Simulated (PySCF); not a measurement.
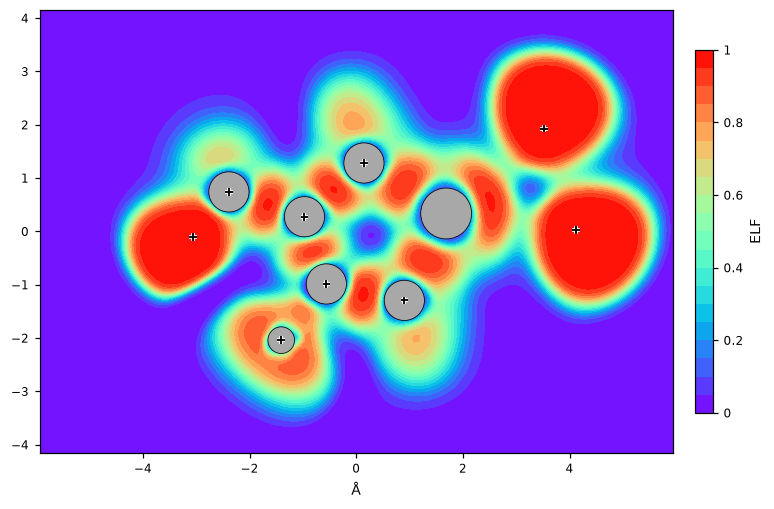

The electron localisation function on a plane through atoms (crosses mark nuclei in the plane; grey discs cover the cores).

The calculation used PBE0/pcSseg-1, SCF density, gas phase, non-relativistic (PySCF).

Candidates:
A. C7H13BFP
B. C3H6S3 (SMILES C1SCSCS1)
C. C2H7N3Si

### Which candidate gave the map?

Candidate A: C7H13BFP on the plane of atoms C7, C6 and C8, which holds C, F and H. C–C (1.33 Å): the ELF peaks at about 0.90 between the atoms; a short, multiple covalent bond. C–F (1.35 Å): the ELF peaks at about 0.85 between the atoms (a shared but strongly polarised pair).

Time and hardware: 3 timed runs behind this (PBE0/pcSseg-1 NMR shielding) took 18 s to 2 min of wall time each, on one thread of various Arm Neoverse and Intel Xeon processors. Shared hosts.
